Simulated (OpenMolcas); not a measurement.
# Run report: C$_{2}$H$_{6}$B, energy and gradient calculation (part 2 of 2)

Continued. System: C$_{2}$H$_{6}$B, multiplicity 2, SMILES B[CH]C. Method: HF/6-31++G**, UHF, PCM solvent dimethylsulfoxide (OpenMolcas 26.06). The geometry comes from this level: GFN2-xTB.

Geometry of the input (Å):
```
B  -0.7861  0.7376  -1.0439
C  0.2121  0.4954  0.0621
C  0.4608  -0.7998  0.7287
H  -1.3141  -0.1708  -1.5668
H  -1.0341  1.8322  -1.3813
H  0.8318  1.2989  0.4483
H  -0.1682  -1.5897  0.3267
H  1.5110  -1.0870  0.6204
H  0.2867  -0.7168  1.8058
```

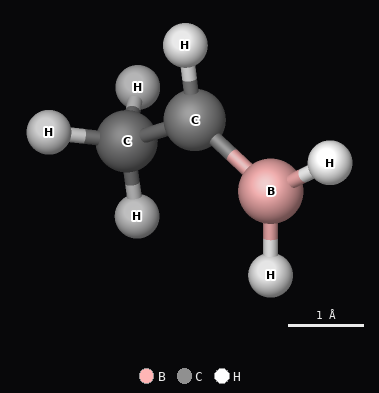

*The input geometry (ball-and-stick view, seen at a tilt).*

What the program printed, continued:
```
::    Total SCF energy                               -103.8750121578
      One-electron energy                            -159.8976891706
      Two-electron energy                              44.6319453432
      Nuclear repulsion energy                         11.3907316696
      Kinetic energy (interpolated)                   104.0255591884
      Virial theorem                                    0.9985527881
      Total spin, S(S+1)                                0.7576936934
      Total spin, S                                     0.5038394759
      Max non-diagonal density matrix element           0.0000048424
      Max non-diagonal Fock matrix element              0.0000006540

      All orbitals with orbital energies smaller than  E(LUMO)+0.5 are printed

++    Molecular orbitals:
      -------------------

      Title: UHF orbitals (alpha)

      Molecular orbitals for symmetry species 1: a

          Orbital            1         2         3         4         5         6         7         8         9        10
          Energy          -11.2313  -11.2151   -7.5698   -1.0396   -0.8481   -0.6772   -0.5940   -0.5759   -0.5335   -0.4769
          Occ. No.          1.0000    1.0000    1.0000    1.0000    1.0000    1.0000    1.0000    1.0000    1.0000    1.0000

          Orbital           11        12        13        14        15        16        17        18        19        20
          Energy           -0.4598   -0.3572    0.0503    0.0653    0.0667    0.0774    0.0920    0.0971    0.0987    0.1067
          Occ. No.          1.0000    1.0000    0.0000    0.0000    0.0000    0.0000    0.0000    0.0000    0.0000    0.0000

          Orbital           21        22        23        24        25        26        27        28        29        30
          Energy            0.1390    0.1531    0.1694    0.1824    0.1946    0.2077    0.2142    0.2245    0.2346    0.2433
          Occ. No.          0.0000    0.0000    0.0000    0.0000    0.0000    0.0000    0.0000    0.0000    0.0000    0.0000

          Orbital           31        32        33        34        35        36        37        38
          Energy            0.2687    0.3539    0.3678    0.3863    0.3966    0.4383    0.4609    0.4881
          Occ. No.          0.0000    0.0000    0.0000    0.0000    0.0000    0.0000    0.0000    0.0000

--

      All orbitals with orbital energies smaller than  E(LUMO)+0.5 are printed

++    Molecular orbitals:
      -------------------

      Title: UHF orbitals (beta)

      Molecular orbitals for symmetry species 1: a

          Orbital            1         2         3         4         5         6         7         8         9        10
          Energy          -11.2174  -11.2141   -7.5687   -1.0070   -0.8025   -0.6645   -0.5839   -0.5466   -0.5280   -0.4648
          Occ. No.          1.0000    1.0000    1.0000    1.0000    1.0000    1.0000    1.0000    1.0000    1.0000    1.0000

          Orbital           11        12        13        14        15        16        17        18        19        20
          Energy           -0.4579    0.0346    0.0511    0.0665    0.0777    0.0820    0.0972    0.0997    0.1072    0.1092
          Occ. No.          1.0000    0.0000    0.0000    0.0000    0.0000    0.0000    0.0000    0.0000    0.0000    0.0000

          Orbital           21        22        23        24        25        26        27        28        29        30
          Energy            0.1403    0.1536    0.1774    0.1908    0.2084    0.2202    0.2281    0.2350    0.2456    0.2693
          Occ. No.          0.0000    0.0000    0.0000    0.0000    0.0000    0.0000    0.0000    0.0000    0.0000    0.0000

          Orbital           31        32        33        34        35        36        37        38
          Energy            0.2794    0.3572    0.3816    0.3932    0.4029    0.4573    0.4694    0.4920
          Occ. No.          0.0000    0.0000    0.0000    0.0000    0.0000    0.0000    0.0000    0.0000

--

++    Molecular charges:
      ------------------

      Mulliken charges per centre and basis function type
      ---------------------------------------------------

                            B1                      C2                      C3                      H4                      H5                      H6
                     alpha        beta       alpha        beta       alpha        beta       alpha        beta       alpha        beta       alpha        beta
      1s           1.4806      1.5096      1.7019      1.4551      1.6056      1.6995      0.5211      0.5328      0.5114      0.5254      0.3691      0.4521
      2px          0.2488      0.1826      0.7065      0.2890      0.5163      0.5497      0.0008      0.0008      0.0004      0.0003      0.0029      0.0018
      2pz          0.2663      0.2208      0.6853      0.2945      0.5021      0.5467      0.0009      0.0007      0.0005      0.0005      0.0019      0.0011
      2py          0.4432      0.4326      0.5416      0.4655      0.4650      0.5221      0.0020      0.0020      0.0028      0.0028      0.0032      0.0031
      3d2+         0.0067      0.0052      0.0030      0.0030      0.0052      0.0050      0.0000      0.0000      0.0000      0.0000      0.0000      0.0000
      3d1+         0.0038      0.0059      0.0006      0.0032      0.0014      0.0012      0.0000      0.0000      0.0000      0.0000      0.0000      0.0000
      3d0          0.0072      0.0020      0.0026      0.0017      0.0080      0.0048      0.0000      0.0000      0.0000      0.0000      0.0000      0.0000
      3d1-         0.0050      0.0051      0.0043      0.0046      0.0042      0.0036      0.0000      0.0000      0.0000      0.0000      0.0000      0.0000
      3d2-         0.0047      0.0041      0.0044      0.0046      0.0055      0.0038      0.0000      0.0000      0.0000      0.0000      0.0000      0.0000
      Total        2.4664      2.3678      3.6503      2.5211      3.1133      3.3366      0.5247      0.5362      0.5151      0.5289      0.3771      0.4582
      Total              4.8342                  6.1715                  6.4499                  1.0610                  1.0440                  0.8353

      Charge            0.1658                 -0.1715                 -0.4499                 -0.0610                 -0.0440                  0.1647

                            H7                      H8                      H9
                     alpha        beta       alpha        beta       alpha        beta
      1s           0.4354      0.4257      0.4512      0.4012      0.4474      0.4048
      2px          0.0021      0.0022      0.0042      0.0043      0.0010      0.0011
      2pz          0.0014      0.0014      0.0010      0.0011      0.0044      0.0045
      2py          0.0028      0.0029      0.0011      0.0012      0.0009      0.0009
      3d2+         0.0000      0.0000      0.0000      0.0000      0.0000      0.0000
      3d1+         0.0000      0.0000      0.0000      0.0000      0.0000      0.0000
      3d0          0.0000      0.0000      0.0000      0.0000      0.0000      0.0000
      3d1-         0.0000      0.0000      0.0000      0.0000      0.0000      0.0000
      3d2-         0.0000      0.0000      0.0000      0.0000      0.0000      0.0000
      Total        0.4417      0.4322      0.4575      0.4077      0.4537      0.4114
      Total              0.8738                  0.8652                  0.8651

      Charge            0.1262                  0.1348                  0.1349

      Total electronic charge=   23.000000

      Total            charge=   -0.000000
--

++    Molecular orbitals:
      -------------------

      Title: Natural orbitals

      Molecular orbitals for symmetry species 1: a

          Orbital            1         2         3         4         5         6         7         8         9        10
          Energy          -11.1817  -11.2147   -7.5764   -0.7703   -0.7087   -0.4967   -0.6112   -0.5755   -0.5584   -0.5576
          Occ. No.          2.0000    2.0000    2.0000    2.0000    1.9999    1.9999    1.9999    1.9997    1.9995    1.9993

          Orbital           11        12        13        14        15        16        17        18        19        20
          Energy           -0.8798   -0.1342    0.7663    0.4604    0.6018    0.8133    0.5524    0.4060    0.7610    0.7751
          Occ. No.          1.9979    1.0000    0.0021    0.0007    0.0005    0.0003    0.0001    0.0001    0.0001    0.0000

          Orbital           21        22        23        24        25        26        27        28        29        30
          Energy            1.8704    1.5201    2.0704    0.0807    0.1025    0.0942    0.0977    0.1323    0.1382    0.1306
          Occ. No.          0.0000    0.0000    0.0000    0.0000    0.0000    0.0000    0.0000    0.0000    0.0000    0.0000

          Orbital           31        32        33        34        35        36        37        38        39        40
          Energy            0.1324    0.1710    0.1709    0.1849    0.2380    0.2641    0.4958    0.2989    0.2964    0.3225
          Occ. No.          0.0000    0.0000    0.0000    0.0000    0.0000    0.0000    0.0000    0.0000    0.0000    0.0000

          Orbital           41        42        43        44        45        46        47        48        49        50
          Energy            0.3499    0.8637    2.0755    0.9991    0.8056    1.1436    0.8892    1.1545    0.9900    1.4120
          Occ. No.          0.0000    0.0000    0.0000    0.0000    0.0000    0.0000    0.0000    0.0000    0.0000    0.0000

          Orbital           51        52        53        54        55        56        57        58        59        60
          Energy            1.3716    2.4344    1.8020    1.0274    2.3154    0.9485    1.6413    2.8323    2.6157    2.2539
          Occ. No.          0.0000    0.0000    0.0000    0.0000    0.0000    0.0000    0.0000    0.0000    0.0000    0.0000

          Orbital           61        62        63        64        65        66        67        68        69        70
          Energy            0.9514    2.8959    3.1586    0.8657    1.9531    2.5906    2.3936    2.8842    2.6098    3.4908
          Occ. No.          0.0000    0.0000    0.0000    0.0000    0.0000    0.0000    0.0000    0.0000    0.0000    0.0000

          Orbital           71        72        73        74        75        76        77        78        79        80
          Energy            2.4419    3.2489    3.0015    2.4453    3.8097    3.8152    3.7162    2.7395    2.3062    2.3491
          Occ. No.          0.0000    0.0000    0.0000    0.0000    0.0000    0.0000    0.0000    0.0000    0.0000    0.0000

          Orbital           81
          Energy            3.4851
          Occ. No.          0.0000

--

++    Molecular properties:
      ---------------------

      Charge (e):
                      =   -0.0000
      Dipole Moment (debye):
      Origin of the operator (angstrom)=   -0.0114    0.0982   -0.0426
                   X=  9.8055E-01               Y= -3.3244E-01               Z=  1.1228E+00           Total=  1.5273E+00
      Quadrupole Moment (debye*angstrom):
      Origin of the operator (angstrom)=   -0.0114    0.0982   -0.0426
                  XX= -2.1297E+01              XY=  6.7818E-01              XZ= -1.0427E+00              YY= -2.2084E+01
                  YZ=  6.7344E-01              ZZ= -2.1899E+01
      In traceless form (debye*angstrom)
                  XX=  6.9464E-01              XY=  1.0173E+00              XZ= -1.5640E+00              YY= -4.8597E-01
                  YZ=  1.0102E+00              ZZ= -2.0868E-01
--

--- Stop Module: scf /rc=_RC_ALL_IS_WELL_ ---
--- Module scf spent 4 seconds ---

--- Start Module: alaska ---

                                              &ALASKA

                       available to each process: 1.9 GB of memory, 1 thread

--- Stop Module: alaska /rc=_RC_INVOKED_OTHER_MODULE_ ---

--- Start Module: numerical_gradient ---

                                        &NUMERICAL_GRADIENT

                       available to each process: 1.9 GB of memory, 1 thread

 Root to use:                     1
 Number of internal degrees                               21
 Number of constraints                                     0
 Number of displacements                                  42
 Effective number of displacements                        42
 Relative displacements                   1.0000000000000000E-002

   * Point #   1 of   42 done.
    (Perturbation    1)
   * Point #   2 of   42 done.
    (Perturbation    2)
   * Point #   3 of   42 done.
    (Perturbation    3)
   * Point #   4 of   42 done.
    (Perturbation    4)
   * Point #   5 of   42 done.
    (Perturbation    5)
   * Point #   6 of   42 done.
    (Perturbation    6)
   * Point #   7 of   42 done.
    (Perturbation    7)
   * Point #   8 of   42 done.
    (Perturbation    8)
   * Point #   9 of   42 done.
    (Perturbation    9)
   * Point #  10 of   42 done.
    (Perturbation   10)
   * Point #  11 of   42 done.
    (Perturbation   11)
   * Point #  12 of   42 done.
    (Perturbation   12)
   * Point #  13 of   42 done.
    (Perturbation   13)
   * Point #  14 of   42 done.
    (Perturbation   14)
   * Point #  15 of   42 done.
    (Perturbation   15)
   * Point #  16 of   42 done.
    (Perturbation   16)
   * Point #  17 of   42 done.
    (Perturbation   17)
   * Point #  18 of   42 done.
    (Perturbation   18)
   * Point #  19 of   42 done.
    (Perturbation   19)
   * Point #  20 of   42 done.
    (Perturbation   20)
   * Point #  21 of   42 done.
    (Perturbation   21)
   * Point #  22 of   42 done.
    (Perturbation   22)
   * Point #  23 of   42 done.
    (Perturbation   23)
   * Point #  24 of   42 done.
    (Perturbation   24)
   * Point #  25 of   42 done.
    (Perturbation   25)
   * Point #  26 of   42 done.
    (Perturbation   26)
   * Point #  27 of   42 done.
    (Perturbation   27)
   * Point #  28 of   42 done.
    (Perturbation   28)
   * Point #  29 of   42 done.
    (Perturbation   29)
   * Point #  30 of   42 done.
    (Perturbation   30)
   * Point #  31 of   42 done.
    (Perturbation   31)
   * Point #  32 of   42 done.
    (Perturbation   32)
   * Point #  33 of   42 done.
    (Perturbation   33)
   * Point #  34 of   42 done.
    (Perturbation   34)
   * Point #  35 of   42 done.
    (Perturbation   35)
   * Point #  36 of   42 done.
    (Perturbation   36)
   * Point #  37 of   42 done.
    (Perturbation   37)
   * Point #  38 of   42 done.
    (Perturbation   38)
   * Point #  39 of   42 done.
    (Perturbation   39)
   * Point #  40 of   42 done.
    (Perturbation   40)
   * Point #  41 of   42 done.
    (Perturbation   41)
   * Point #  42 of   42 done.
    (Perturbation   42)

 Numerical gradient, root     1
  ---------------------------------------------
                 X           Y           Z
  ---------------------------------------------
  B1          -0.001205   -0.000004   -0.001612
  C2          -0.007238   -0.008941   -0.005501
  C3          -0.004731    0.012014   -0.006856
  H4           0.007176    0.009110    0.005644
  H5           0.002652   -0.012937    0.006122
  H6           0.001829   -0.002546    0.001083
  H7          -0.002094    0.000690   -0.002162
  H8           0.002821    0.001185    0.000300
  H9           0.000789    0.001430    0.002982
  ---------------------------------------------
--- Stop Module: numerical_gradient /rc=_RC_ALL_IS_WELL_ ---
--- Module numerical_gradient spent 2 minutes 45 seconds ---

.##################.
.# Happy landing! #.
.##################.

    Timing: Wall=171.88 User=164.56 System=7.25
```

Summary:

| quantity | value |
| --- | --- |
| outcome | converged |
| total energy | −103.875012 hartree |
| basis functions | 90 |
| largest force | 0.752 eV/Å |
| ⟨S²⟩ | 0.758 |
| dipole moment | 1.53 debye |
| hardware | 1 thread of Intel Xeon (Granite Rapids), 64 GiB of memory available, shared host |
| wall time | 2.9 min |
| peak memory | 0.24 GiB |

Settings noted for this run: solver set to NoDamp (from default); fit set to CD medium (from default).
